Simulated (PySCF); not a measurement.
## Electronic structure of C2H8BFO in real space

```xyz
13

B     1.3797   -0.6746   -0.0505
O    -0.1039    0.0973   -0.6209
C    -0.1448    1.3647    0.0461
C    -1.1589   -0.6976   -0.1769
F    -1.2402   -0.7779    1.1751
H     2.2096    0.0448   -0.4855
H     1.3004   -0.6943    1.1269
H     1.3318   -1.7323   -0.5778
H    -1.0773    1.8793   -0.2071
H    -0.0598    1.2452    1.1257
H     0.7050    1.9354   -0.3201
H    -2.1211   -0.2740   -0.5149
H    -1.0086   -1.7095   -0.5669
```

Geometry: GFN2-xTB, coordinate held.

All numbers below come from PBE0/pcSseg-1, SCF density, in a dichloromethane solvent model, non-relativistic in PySCF 2.14.0.

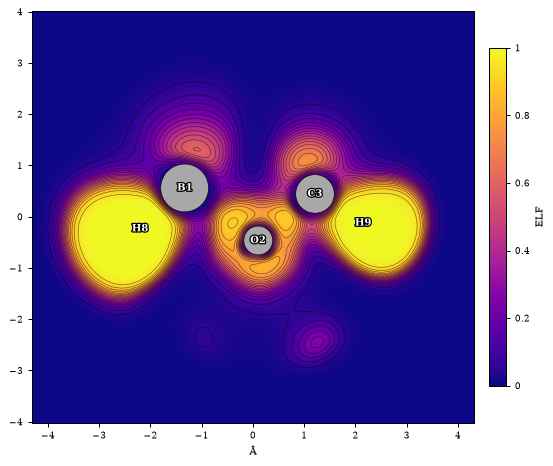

Figure 1. ELF on the plane of atoms O2, C3 and H9. Grey discs cover the atomic cores.

Question: What do the fields say about this system?

Answer: Atoms in the plane: B, O, C and H.
C–H (1.09 Å): the ELF climbs to about 1 towards the hydrogen, as it does in any bond to H (an ordinary covalent bond to hydrogen).
B–H (1.18 Å): the ELF climbs to about 1 towards the hydrogen: a covalent bond by its length.

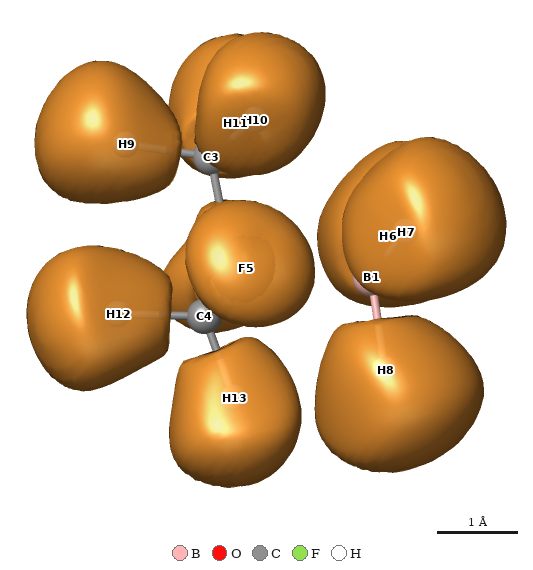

Figure 2. Isosurface of the electron localisation function at 0.75 (orange), seen at a tilt. Core shells and regions of very low density are left out.

Question: Identify the bonds, lone pairs and shells in this picture.

Answer: The ELF exceeds this value in eight regions around hydrogen nuclei, one region on F in which the atom's valence shell and bonds are merged and one region on O in which the atom's valence shell and bonds are merged.


C–F (1.36 Å): the ELF peaks at about 0.85 between the atoms; a polar covalent bond. C–O (1.39 Å): the ELF peaks at about 0.90 between the atoms (a polar covalent bond).

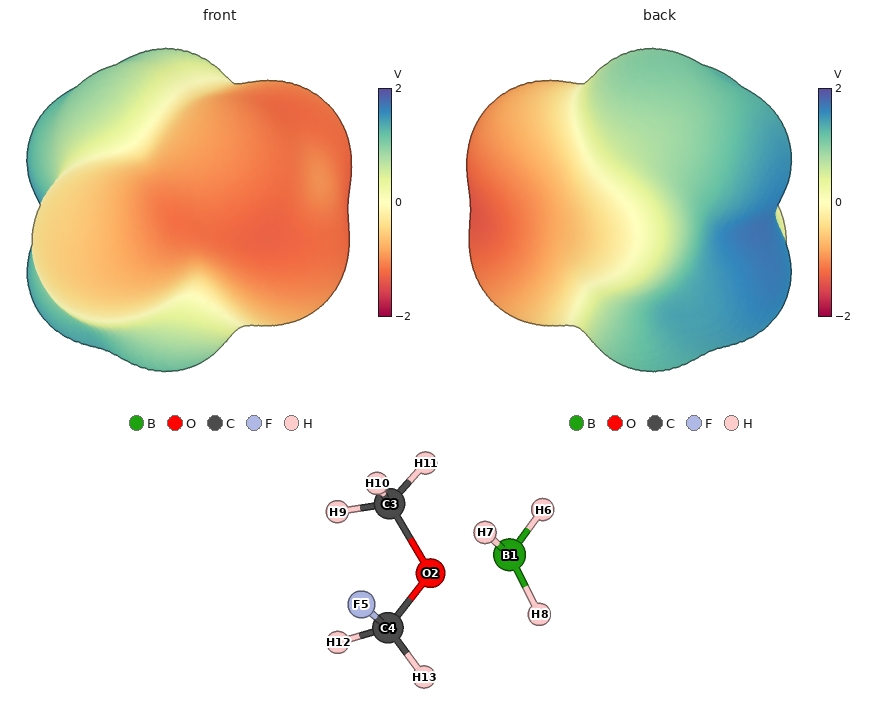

Figure 3. The molecular electrostatic potential painted on the density surface at 0.001 e/bohr³, seen from the front and from behind; the colour scale runs from red (negative) to blue (positive). The bare structure is drawn below in the same view.

Question: Which sites attract a positive test charge, and which a negative one?

Answer: A positive charge is drawn to the negative regions and a negative charge to the positive ones. The most negative region (about −1.3 V, or −30 kcal/mol for a unit charge) lies over H8, the most positive (about +1.7 V, or +39 kcal/mol for a unit charge) over H9 and H12.

The PBE0/pcSseg-1 NMR shielding run behind this (13 atoms in its input) took 14 s (wall time) on one thread of Intel Xeon Platinum 8375C, with a peak memory of 0.64 GiB. The host was shared with other jobs.
